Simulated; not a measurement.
# 1T-PtSe₂ bilayer: electron bands in an electric field

1T-PtSe₂ bilayer, with a = 3.735 Å in the plane. A PBE calculation by the program (a plane-wave cutoff of 420 eV and 12 × 12 × 1 k-points). The field stands at right angles to the layer. Each panel has its zero at its own valence-band top.

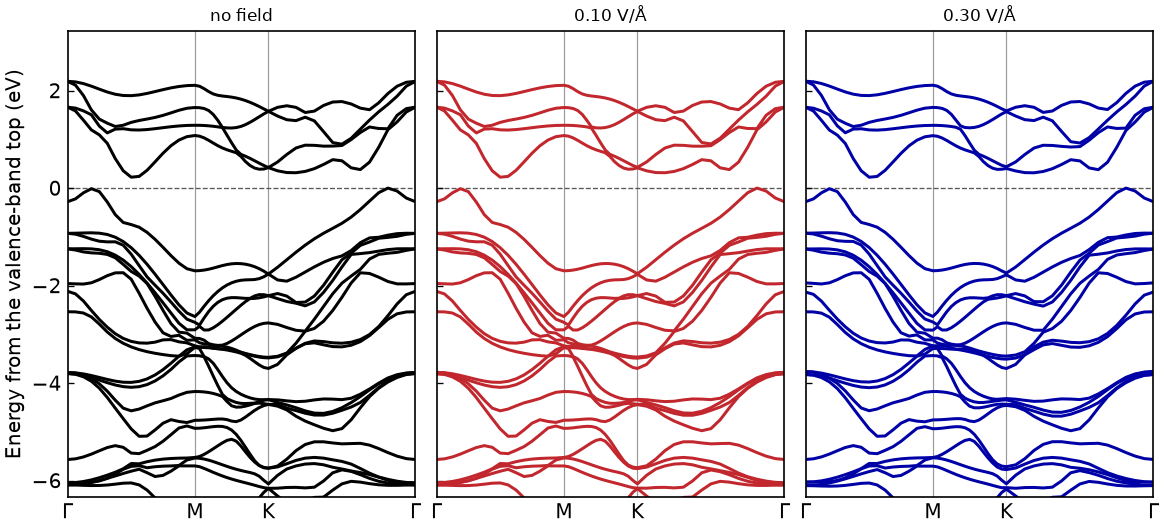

| field | gap on the path (eV) | smallest vertical gap (eV) | valence top | conduction bottom |
| --- | --- | --- | --- | --- |
| no field | 0.22 | 0.80 | between Γ and K (about 19 % of the way from Γ) | between Γ and M (about 50 % of the way from Γ) |
| 0.10 V/Å | 0.22 | 0.80 | between Γ and K (about 19 % of the way from Γ) | between Γ and M (about 50 % of the way from Γ) |
| 0.30 V/Å | 0.22 | 0.80 | between Γ and K (about 19 % of the way from Γ) | between Γ and M (about 50 % of the way from Γ) |

The gap on this path changes by less than 0.01 eV. Spin–orbit coupling is left out.

Run times and hardware (PBE-D3(BJ), PtSe2, 6 atoms, k-mesh 12×12×1, cutoff 420 eV), all on 4 threads of Intel Xeon at 2.70GHz, shared host:

| run | runs | wall time |
| --- | --- | --- |
| SCF, bands and DOS | 1 | 28 s |
| SCF and bands | 2 | 25 to 28 s each |
